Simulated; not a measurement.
# Screened interactions in K2CoI6 (started from the K2PtCl6 type) (Fm-3m)

Aim: U, U′ and J for the Co t2g shell of K2CoI6 (started from the K2PtCl6 type) (Fm-3m).

Program: an electronic-structure code. Level of theory: non-magnetic PBE, then constrained RPA, plane waves, PAW. Results are calculated unless marked as measured.

The structure was built from a prototype and need not be the compound's stable phase.

## 1. The starting structure

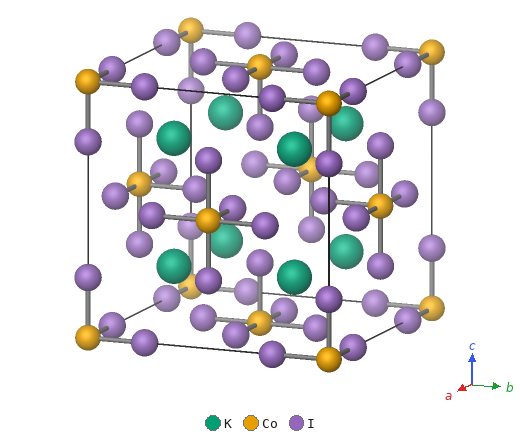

Start, viewed slightly off an axis; potassium teal, cobalt orange, iodine purple. This picture shows the conventional cell, with its axes. Some periodic images of atoms are drawn too.

The structure was relaxed with PBE. The structure type comes from a generator and need not be one that this composition takes. The structure was generated from a model, not taken from a measurement. The runs that relaxed it are not among those shown. The program's search for lower electronic states was switched off, so nothing shows that the state found is the lowest. Spin-orbit coupling is left out unless a step names it. The default PAW set here is soft_2. Its files were made with PBE.

## 2. PBE bands and orbital weights

This step: DFT, PBE, plane waves, PAW.

input.yaml

```yaml
crystal:
  lattice:
    - [0.0, 5.56510646, 5.56510646]
    - [5.56510646, 0.0, 5.56510646]
    - [5.56510646, 5.56510646, 0.0]
  atoms:
    - { symbol: K, position: [0.25, 0.25, 0.25] }
    - { symbol: K, position: [0.75, 0.75, 0.75] }
    - { symbol: Co, position: [0.0, 0.0, 0.0] }
    - { symbol: I, position: [0.2349200274, 0.2349200274, 0.7650799726] }
    - { symbol: I, position: [0.7650799726, 0.7650799726, 0.2349200274] }
    - { symbol: I, position: [0.2349200274, 0.7650799726, 0.2349200274] }
    - { symbol: I, position: [0.7650799726, 0.2349200274, 0.7650799726] }
    - { symbol: I, position: [0.7650799726, 0.2349200274, 0.2349200274] }
    - { symbol: I, position: [0.2349200274, 0.7650799726, 0.7650799726] }
kpoints:
  mp_grid: { grid: [4, 4, 4] }
  band_path:
    path:
      - [[0.0, 0.0, 0.0], [0.5, 0.0, 0.5], [0.625, 0.25, 0.625]]
      - [[0.375, 0.375, 0.75], [0.0, 0.0, 0.0], [0.5, 0.5, 0.5], [0.5, 0.25, 0.75], [0.5, 0.0, 0.5]]
    npoints: 10
hamiltonian:
  xc: pbe
scf:
  occupations: { method: gaussian, width: 0.08 }
  n_extra_bands: 19
  max_iter: 150
  lower_state_search: "off"
output:
  eigenvalues: true
  forces: true
  stress: true
  fatbands: true
  write_density: true
  write_potential: true
  elf: true
  volumetric_format: npy
```

Launch:

```bash
dft run input.yaml --threads 4 --pin off --max-ram 14745MiB --backend cpu --events-out ev --progress --plain --runs-dir out
```

Numbers of over 12 decimals in the logs are rounded to 6 here.

Log:

```text
scf.n_extra_bands = 19 over 69 filled bands (N_el = 137.0): the run solves 88 bands
Engine: dft, aarch64-unknown-linux-gnu
Pseudopotentials: kind: paw
Pseudopotential: K, paw, valence charge 9, recommended cutoff 420 eV (normal), K.paw
Pseudopotential: Co, paw, valence charge 17, recommended cutoff 420 eV (normal), Co.paw
Pseudopotential: I, paw, valence charge 17, recommended cutoff 420 eV (normal), I.paw
Functional definition: PBE
  parameter kappa = 0.804
  parameter beta = 0.066725
  exchange = pbe_x(kappa = kappa, mu = beta*pi^2/3)
  correlation = pbe_c(beta = beta)
Crystal: 9 atoms, lattice volume = 344.707 Å³
Basis set: ecut = 420 eV, 6735 PW (Γ), exchange–correlation on 108×108×108 points (8 copies of the dense FFT grid, shifted against one another)
Bands: 88, of which v1, the nominal top of the filled ones, is band 69 counted from 1 (68 counted from 0)
Symmetry: 48 space group operations
Space group: Fm-3m (ITA 225), of the structure as read, at distance tolerance 7.0e-5 Å
k-points: 8 of 64
Non-local potential: K, projectors of the file, l = 0: 3, l = 1: 2, l = 2: 2
Non-local potential: Co, projectors of the file, l = 0: 3, l = 1: 2, l = 2: 3, l = 3: 1
Non-local potential: I, projectors of the file, l = 0: 2, l = 1: 2, l = 2: 2, l = 3: 2
PAW form: soft (Blöchl's): semilocal exchange-correlation on the pseudo side does not see the compensation charge
PAW one-centre angular grid: K, 110 points (default); XC on 64 Gauss nodes
PAW one-centre angular grid: Co, 590 points (default); XC on 64 Gauss nodes
PAW one-centre angular grid: I, 590 points (default); XC on 64 Gauss nodes
Initial density: superposition of atomic densities (neutral atoms: chi_scale 0, normalization atom), corrected by the library's trained network
Initial wavefunctions: pseudopotential atomic-orbital guess
Functional: x = pbe(κ = 0.804, μ = 0.219515), c = pbe(β = 0.066725)
SCF iter   1: F=—  HF=-53284.986914 eV  |F-HF|=—  |Δ(HF+E_count)|=         —  Δρ=1.41e-2  dr2=7.18e-1  ethr=1.77e-3  ⟨swp⟩=7.9  Hψ=3034  notcnv=0  defer=67
preconditioner: auto → LDOS  [metal: Δε(μ)=0.080 eV  Ē_g=11.441 eV  σ=0.080 eV  W_gap=0.47  n_scr=64 (ndim 8)  ℏωp=16.1 eV  f_vac=0.109  D(μ)=8.69/eV (n_scr^D=58)  β→1.0]
SCF iter   2: F=—  HF=-53285.497805 eV  |F-HF|=—  |Δ(HF+E_count)|=   5.11e-1  Δρ=6.41e-2  dr2=1.42e1  ethr=5.24e-4  ⟨swp⟩=3.1  Hψ=1441  notcnv=0  defer=111  recentre
SCF iter   3: F=—  HF=-53284.965814 eV  |F-HF|=—  |Δ(HF+E_count)|=   5.32e-1  Δρ=8.05e-3  dr2=2.60e-1  ethr=5.24e-4  ⟨swp⟩=3.0  Hψ=1127  notcnv=0  defer=103
SCF iter   4: F=—  HF=-53284.962446 eV  |F-HF|=—  |Δ(HF+E_count)|=   3.37e-3  Δρ=5.49e-3  dr2=1.27e-1  ethr=1.90e-4  ⟨swp⟩=1.0  Hψ=761  notcnv=0  defer=88
SCF iter   5: F=—  HF=-53284.961179 eV  |F-HF|=—  |Δ(HF+E_count)|=   1.27e-3  Δρ=3.13e-3  dr2=4.45e-2  ethr=9.26e-5  ⟨swp⟩=1.0  Hψ=593  notcnv=0  defer=88
SCF iter   6: F=—  HF=-53284.960329 eV  |F-HF|=—  |Δ(HF+E_count)|=   8.50e-4  Δρ=1.08e-3  dr2=5.67e-3  ethr=3.25e-5  ⟨swp⟩=1.0  Hψ=593  notcnv=0  defer=88
SCF iter   7: F=—  HF=-53284.960191 eV  |F-HF|=—  |Δ(HF+E_count)|=   1.38e-4  Δρ=3.03e-5  dr2=3.11e-6  ethr=4.14e-6  ⟨swp⟩=1.0  Hψ=593  notcnv=0  defer=88
SCF iter   8: F=—  HF=-53284.960152 eV  |F-HF|=—  |Δ(HF+E_count)|=   3.90e-5  Δρ=2.09e-4  dr2=2.25e-4  ethr=2.27e-9  ⟨swp⟩=3.0  Hψ=1334  notcnv=0  defer=93
SCF iter   9: F=—  HF=-53284.960145 eV  |F-HF|=—  |Δ(HF+E_count)|=   7.12e-6  Δρ=5.35e-5  dr2=1.20e-5  ethr=2.27e-9  ⟨swp⟩=3.0  Hψ=1240  notcnv=0  defer=93
SCF iter  10: F=-53284.960145 eV  HF=-53284.960145 eV  |F-HF|=3.66e-8  |Δ(HF+E_count)|=   3.42e-7  Δρ=2.48e-6  dr2=5.70e-8  ethr=7.30e-11  ⟨swp⟩=20.4  Hψ=6728  notcnv=0
SCF 1 converged in 10 iterations: F = -53284.960145 eV  dr2 = 5.70e-8
  greatest PAW one-centre occupation: 1.000 electrons in one spin orbital (limit 2), on the Co atom at site 2 (counted from 0), in its partial waves of l = 1
NSCF: frozen V_eff on 62 k-points
SCF converged after 10 iterations
Free energy (F): -53284.960145 eV
Harris-Foulkes:  -53284.960145 eV  (|F-HF|=3.66e-8)
Internal energy: -53284.915150 eV  (E = F + TS)
E sigma→0 (E₀):  -53284.937648 eV
Entropy (-TS):   -0.044994 eV (-4.999 meV/atom)
Fermi energy:    4.755404 eV
--- Per-component energies (eV) ---
  E_band       = -3004.445807
  E_kinetic    = 2090.129883
  E_local      = -20014.232944  (includes V_loc(G=0)·N_el)
  E_nonlocal   = -62.316905
  E_hartree    = 9664.382407
  E_xc         = -1194.838589
  E_vxc        = -1302.547831  (∫ρ·V_xc dr)
  E_paw        = -31975.798366  (= ΣΔE_a)
  E_vpaw       = -3044.227125  (= ΣTr[D̂ρ^β])
  E_aug_tail   = -0.000004  (compensation charges beyond the density's cutoff)
  E_ewald      = -11792.240633
  E_smearing   = -0.044994  (= −TS)
  E_closure    = 0.000000  (closes the sum)
  Σ components = -53284.960145   (vs F -53284.960145, Δ=0.00e0)
--- Forces (eV/Å), atoms counted from 1 ---
  atom   1  K     -0.00000000     0.00000000     0.00000000
  atom   2  K     -0.00000000     0.00000000    -0.00000000
  atom   3  Co     0.00000000    -0.00000000    -0.00000000
  atom   4  I      0.00000000    -0.00000000     0.00326370
  atom   5  I     -0.00000000    -0.00000000    -0.00326370
  atom   6  I      0.00000000     0.00326370    -0.00000000
  atom   7  I     -0.00000000    -0.00326370    -0.00000000
  atom   8  I      0.00326370    -0.00000000    -0.00000000
  atom   9  I     -0.00326370     0.00000000    -0.00000000
  max |Σ_I F_I| component: 4.34e-18 eV/Å
--- Stress (GPa, compression-positive) ---
        0.014032      -0.000000      -0.000000
       -0.000000       0.014032      -0.000000
       -0.000000      -0.000000       0.014032
  P = ⅓ Tr σ = 0.0140 GPa (0.140 kbar)
--- Band table (eV; the first three rows and the last of 8) ---
  k-point 0: bands = [... 65 lower, 4.5658, 4.9567, 4.9567, 4.9567, 6.4033, 6.4033, 8.0628, 8.5651, ... 15 higher]
  k-point 1: bands = [... 65 lower, 4.5382, 4.6764, 4.6764, 4.7927, 6.2386, 6.2386, 8.5138, 8.9891, ... 15 higher]
  k-point 2: bands = [... 65 lower, 4.5056, 4.5472, 4.5472, 4.5596, 6.1290, 6.1290, 9.3343, 9.5766, ... 15 higher]
  k-point 7: bands = [... 65 lower, 4.4690, 4.6374, 4.6374, 4.7035, 5.7423, 6.1647, 9.9852, 10.4925, ... 15 higher]
```

Wall time 29 s (4 threads of Arm Neoverse V2, shared host); peak memory 1.5 GiB; 1.8 min of CPU time.

Reading the cycles: dr2 is the Hartree energy of the density residual (eV), the measure of convergence; HF is the Harris–Foulkes estimate of the energy, which meets the free energy F at convergence.

Numbers from this step:

| Property | Result |
| --- | --- |
| pressure | 0.01403 GPa |

Electronic bands along the path, in eV, zero at the Fermi level:

```
    point  band 65  band 66  band 67  band 68  band 69  band 70  band 71  band 72
        Γ    -0.19    -0.19     0.20     0.20     0.20     1.65     1.65     3.31
        X    -0.45    -0.40    -0.05    -0.05     0.17     0.71     1.63     5.02
        U    -0.40    -0.27    -0.07    -0.06    -0.05     0.93     1.48     5.11
jump to K    -0.40    -0.27    -0.07    -0.06    -0.05     0.93     1.48     5.11
        Γ    -0.19    -0.19     0.20     0.20     0.20     1.65     1.65     3.31
        L    -0.25    -0.25    -0.21    -0.21    -0.20     1.37     1.37     4.58
        W    -0.29    -0.29    -0.12    -0.12    -0.05     0.99     1.41     5.23
        X    -0.45    -0.40    -0.05    -0.05     0.17     0.71     1.63     5.02
```

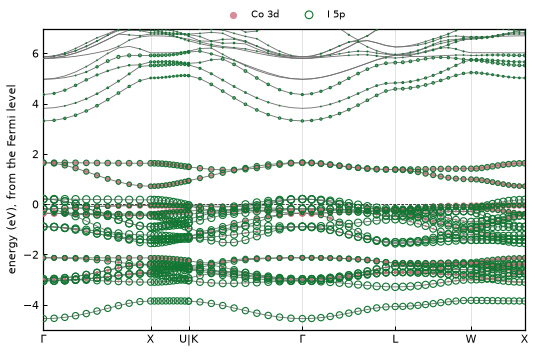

Electronic bands along the path; dots are coloured as in the legend, and their area grows with the weight.

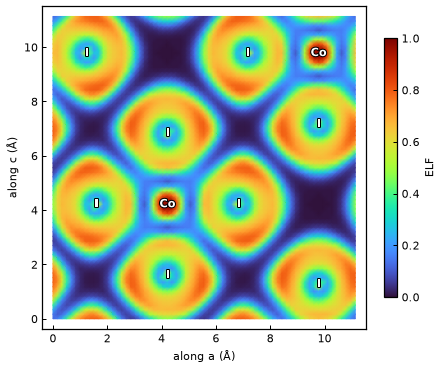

ELF in the ac plane of the conventional cell at fractional y = 0.000, with atoms of Co and I within 0.2 Å of it. It is the smooth field of the valence electrons, not physical close to the nuclei. The map starts off the cell's origin, so that atoms lie inside it.

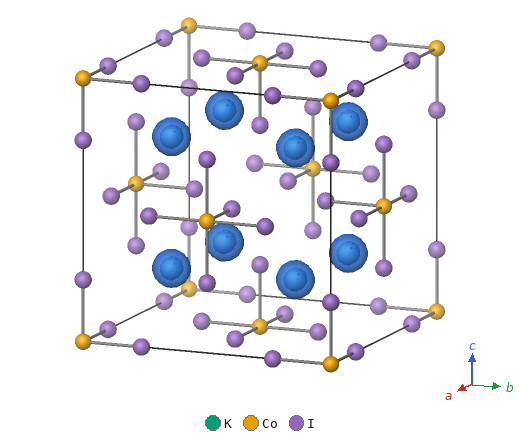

Surface of ELF = 0.85.

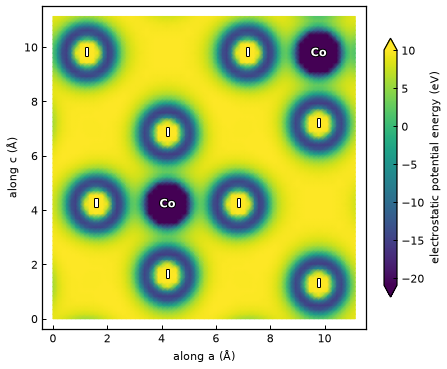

Electrostatic potential energy in the ac plane of the conventional cell at fractional y = 0.000, with atoms of Co and I within 0.2 Å of it. With pseudopotentials it is smooth inside the atoms' cores, unlike the true potential. The map starts off the cell's origin, so that atoms lie inside it.

## 3. Constrained RPA: Co t2g + anion p, bands v21 to v1, 2×2×2 mesh, medium accuracy

Constrained RPA screens the interaction with every transition except those inside the target bands, which a later many-body model would treat itself.

This step: constrained RPA on PBE, plane waves, PAW.

input.yaml, the sections that differ from step 2:

```yaml
kpoints:
  mp_grid: { grid: [4, 4, 4] }
output:
  crpa:
    kmesh: [2, 2, 2]
    target_bands: [v21, v1]
    projections:
      - { species: Co, l: d, shell: 3, orbitals: [dxz, dyz, dxy] }
      - { species: I, l: p, shell: 5 }
  local_orbitals:
    kmesh: [4, 4, 4]
    orbitals:
      - { species: Co, l: d, shell: 3, orbitals: [dxz, dyz, dxy] }
      - { species: I, l: p, shell: 5 }
    window: { bands: [v21, v1] }
    seedname: lo
# crystal, hamiltonian, scf: as in step 2
```

Log:

```text
[...]
Crystal: 9 atoms, lattice volume = 344.707 Å³
Basis set: ecut = 420 eV, 6735 PW (Γ)
Bands: 88, of which v1, the nominal top of the filled ones, is band 69 counted from 1 (68 counted from 0)
Symmetry: 48 space group operations
[...]
k-points: 8 of 64
[...]
SCF iter   1: F=—  HF=-53284.986840 eV  |F-HF|=—  |Δ(HF+E_count)|=         —  Δρ=1.41e-2  dr2=7.18e-1  ethr=1.77e-3  ⟨swp⟩=7.9  Hψ=3034  notcnv=0  defer=67
[...]
SCF iter  10: F=-53284.960152 eV  HF=-53284.960152 eV  |F-HF|=3.67e-8  |Δ(HF+E_count)|=   3.44e-7  Δρ=2.50e-6  dr2=5.72e-8  ethr=7.30e-11  ⟨swp⟩=14.4  Hψ=4170  notcnv=0
SCF 1 converged in 10 iterations: F = -53284.960152 eV  dr2 = 5.72e-8
[...]
NSCF: frozen V_eff on 11 k-points
[...]
cRPA screening: q 1/8
cRPA screening: q 2/8
cRPA screening: q 5/8 (q-point 4)
cRPA screening: q 8/8
SCF converged after 10 iterations
Free energy (F): -53284.960152 eV
[...]
Internal energy: -53284.915157 eV  (E = F + TS)
E sigma→0 (E₀):  -53284.937655 eV
Entropy (-TS):   -0.044994 eV (-4.999 meV/atom)
Fermi energy:    4.755410 eV
[...]
--- Band table (eV; the first three rows and the last of 8) ---
  k-point 0: bands = [... 65 lower, 4.5659, 4.9567, 4.9567, 4.9567, 6.4033, 6.4033, 8.0628, 8.5651, ... 15 higher]
  k-point 1: bands = [... 65 lower, 4.5382, 4.6764, 4.6764, 4.7927, 6.2386, 6.2386, 8.5138, 8.9891, ... 15 higher]
  k-point 2: bands = [... 65 lower, 4.5056, 4.5472, 4.5472, 4.5597, 6.1290, 6.1290, 9.3343, 9.5766, ... 15 higher]
  k-point 7: bands = [... 65 lower, 4.4690, 4.6374, 4.6374, 4.7035, 5.7423, 6.1647, 9.9852, 10.4925, ... 15 higher]
--- cRPA (band scheme, projected local orbitals): target bands 49..69 (1-based), 21 Wannier function(s), 2×2×2 mesh, 138 bands' worth read of 143 solved, ecut_chi 136.0 eV, v(q+G=0) probe_charge, pair densities all_electron ---
  bands read: the sum over 138 bands ends inside a degenerate multiplet in 8 slots, whose members it reads at an even weight; the widest, k=0: bands 138 to 140 (counted from 1) at 1/3 each
  χ-basis size per q: N_G = 1224..1243
  window electrons = 41.0000, filled by tetrahedron_uncorrected; constrained ε̄⁻¹(q = 0, 0) head = 0.174556; min gauge Gram eig = 0.4259
  Kanamori averages over each shell's own Wannier functions (sites counted from 0, functions from 1):
  Each shell's averages of U are screened by what lies outside the whole window alone: parameters of one model of all the shells.
    Site 2, 3D, 3 of 5 d orbitals (Wannier functions 1, 2, 3; wannier90's mr 2, 3, 5):
      screened: U = 3.5892 eV, U' = 2.2996 eV, J = 0.6216 eV
      screened, to within: U = 5.7e-3 eV, U' = 5.7e-3 eV, J = 1.1e-3 eV
      bare: V = 23.3375 eV, V' = 21.6175 eV, J = 0.8564 eV
    Site 3, 5P, 3 of 3 p orbitals (Wannier functions 4, 5, 6; wannier90's mr 1, 2, 3):
      screened: U = 3.2418 eV, U' = 2.4584 eV, J = 0.3148 eV
      screened, to within: U = 4.1e-3 eV, U' = 4.1e-3 eV, J = 6.7e-4 eV
      bare: V = 10.2763 eV, V' = 8.8210 eV, J = 0.5314 eV
    Site 4, 5P, 3 of 3 p orbitals (Wannier functions 7, 8, 9; wannier90's mr 1, 2, 3):
      screened: U = 3.2418 eV, U' = 2.4584 eV, J = 0.3148 eV
      screened, to within: U = 4.1e-3 eV, U' = 4.1e-3 eV, J = 6.7e-4 eV
      bare: V = 10.2763 eV, V' = 8.8210 eV, J = 0.5314 eV
    Site 5, 5P, 3 of 3 p orbitals (Wannier functions 10, 11, 12; wannier90's mr 1, 2, 3):
      screened: U = 3.2418 eV, U' = 2.4584 eV, J = 0.3148 eV
      screened, to within: U = 4.1e-3 eV, U' = 4.1e-3 eV, J = 6.7e-4 eV
      bare: V = 10.2763 eV, V' = 8.8210 eV, J = 0.5314 eV
    Site 6, 5P, 3 of 3 p orbitals (Wannier functions 13, 14, 15; wannier90's mr 1, 2, 3):
      screened: U = 3.2418 eV, U' = 2.4584 eV, J = 0.3148 eV
      screened, to within: U = 4.1e-3 eV, U' = 4.1e-3 eV, J = 6.7e-4 eV
      bare: V = 10.2763 eV, V' = 8.8210 eV, J = 0.5314 eV
    Site 7, 5P, 3 of 3 p orbitals (Wannier functions 16, 17, 18; wannier90's mr 1, 2, 3):
      screened: U = 3.2418 eV, U' = 2.4584 eV, J = 0.3148 eV
      screened, to within: U = 4.1e-3 eV, U' = 4.1e-3 eV, J = 6.7e-4 eV
      bare: V = 10.2763 eV, V' = 8.8210 eV, J = 0.5314 eV
    Site 8, 5P, 3 of 3 p orbitals (Wannier functions 19, 20, 21; wannier90's mr 1, 2, 3):
      screened: U = 3.2418 eV, U' = 2.4584 eV, J = 0.3148 eV
      screened, to within: U = 4.1e-3 eV, U' = 4.1e-3 eV, J = 6.7e-4 eV
      bare: V = 10.2763 eV, V' = 8.8210 eV, J = 0.5314 eV
  Hermiticity witness max|P − P†| over intra, direct and exchange elements: 1.60e-14 eV (screened), 1.97e-16 eV (bare)
  Reality witness max|Im| over intra, direct and exchange elements: 1.50e-11 eV (screened), 1.82e-13 eV (bare)
```

The job ended after 7.5 min (4 threads; peak memory 2.6 GiB; 29 min of CPU time).

Numbers from this step:

- U: 3.589 eV
- U prime (inter-orbital): 2.300 eV
- J: 0.6216 eV
- bare V: 23.34 eV
- bare J: 0.8564 eV
- stated bound on U: 0.005683 eV
- U over bare V: 0.1538
- electrons in the window: 41
- head of the constrained inverse dielectric matrix: 0.1746
- least eigenvalue of the projection's overlap: 0.4259
- target functions: 21
- bands in the sums: 138
- r.m.s. miss of the model bands: 0.001324 eV
- width of the target bands: 4.754 eV
- weight of the projected orbitals in the window: 0.9645

On the Co t2g shell, screening brings the on-site interaction from 23.3 eV down to U = 3.59 eV.

Kanamori averages over each shell's functions. Crpa shells, by row:

```
site  element  shell  orbitals  U (eV)  U' (eV)  J (eV)  bare V (eV)  bare V' (eV)  bare J (eV)  bound on U (eV)
   3       Co     3D         3   3.589      2.3  0.6216        23.34         21.62       0.8564         0.005683
   4        I     5P         3   3.242    2.458  0.3148        10.28         8.821       0.5314         0.004099
   5        I     5P         3   3.242    2.458  0.3148        10.28         8.821       0.5314         0.004099
   6        I     5P         3   3.242    2.458  0.3148        10.28         8.821       0.5314         0.004099
   7        I     5P         3   3.242    2.458  0.3148        10.28         8.821       0.5314         0.004099
   8        I     5P         3   3.242    2.458  0.3148        10.28         8.821       0.5314         0.004099
   9        I     5P         3   3.242    2.458  0.3148        10.28         8.821       0.5314         0.004099
```

Projected local orbitals of the target window. The electronic bands at the labelled points (eV, zero at the Fermi level; # counts the bands kept):

```
    point    #17    #18    #19    #20    #21
        Γ  -0.19  -0.19   0.20   0.20   0.20
        X  -0.45  -0.40  -0.05  -0.05   0.17
        U  -0.40  -0.27  -0.07  -0.06  -0.05
jump to K  -0.40  -0.27  -0.07  -0.06  -0.05
        Γ  -0.19  -0.19   0.20   0.20   0.20
        L  -0.25  -0.25  -0.21  -0.21  -0.20
        W  -0.29  -0.29  -0.12  -0.12  -0.05
        X  -0.45  -0.40  -0.05  -0.05   0.17
```

The same for Kohn-Sham, solved directly:

```
point    #17    #18    #19    #20    #21
    Γ  -0.19  -0.19   0.20   0.20   0.20
    X  -0.45  -0.40  -0.05  -0.05   0.17
    U  -0.40  -0.27  -0.07  -0.06  -0.05
    K  -0.40  -0.27  -0.07  -0.06  -0.05
    Γ  -0.19  -0.19   0.20   0.20   0.20
    L  -0.25  -0.25  -0.21  -0.21  -0.20
    W  -0.29  -0.29  -0.12  -0.12  -0.05
    X  -0.45  -0.40  -0.05  -0.05   0.17
```

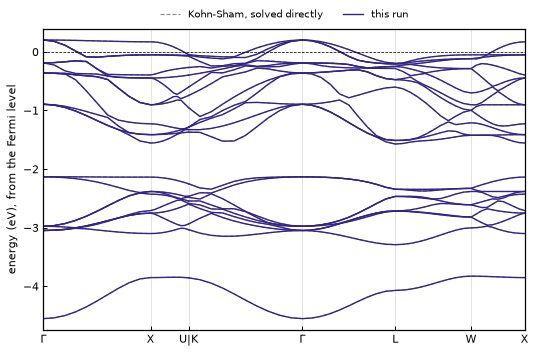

Electronic bands along the path; dashed: Kohn-Sham, solved directly.

Onsite levels, by row:

```
orbital  level less Fermi level (eV)
Co3 dxz                      -0.6661
Co3 dyz                      -0.6661
Co3 dxy                      -0.6661
  I4 pz                       -2.416
  I4 px                       -1.346
  I4 py                       -1.346
  I5 pz                       -2.416
  I5 px                       -1.346
  I5 py                       -1.346
  I6 pz                       -1.346
  I6 px                       -1.346
  I6 py                       -2.416
  I7 pz                       -1.346
  I7 px                       -1.346
  I7 py                       -2.416
  I8 pz                       -1.346
  I8 px                       -2.416
  I8 py                       -1.346
  I9 pz                       -1.346
  I9 px                       -2.416
  I9 py                       -1.346
```

Largest distinct elements between sites. Hoppings, by row:

```
 from       to    cell  distance (Å)   t (eV)
I5 pz    I4 pz  1 1 -1         5.229    0.499
I8 py    I7 px  0 0 -1         3.698   0.4725
I6 pz  Co3 dyz   0 1 0         2.615  -0.4664
I7 pz    I5 pz  0 -1 1         3.698   0.3334
I7 py    I5 pz  0 -1 1         3.698  -0.2664
I6 px    I8 py   0 0 0         4.172  -0.2496
I7 py    I5 pz   0 0 0         4.172  -0.1576
I7 pz    I5 pz   0 0 0         4.172   0.1406
I9 pz    I6 pz   0 0 1         3.698  -0.1044
I5 px    I7 px   0 0 0         4.172  -0.0596
I7 py    I4 py  1 -1 1         8.696   0.0336
I7 px    I6 px   0 0 1         5.575   0.0297
```

(Continued in part 2 of 2.)

[Paths, hosts, dates, memory and timing lines, banners, echoed tables and standing remarks are left out of the program output.]

[Logs are printed without paths, hosts, clocks, repeated set-up lines and the standing remarks that a program may print on its own settings, such as how far it seeks lower states.]

[Runs of the session that timed out or met a known fault of the program may be left out.]

[Hosts, paths, dates, database ids (printed as entryN), source tags and the programs' standing remarks are cut or masked in the printed files.]
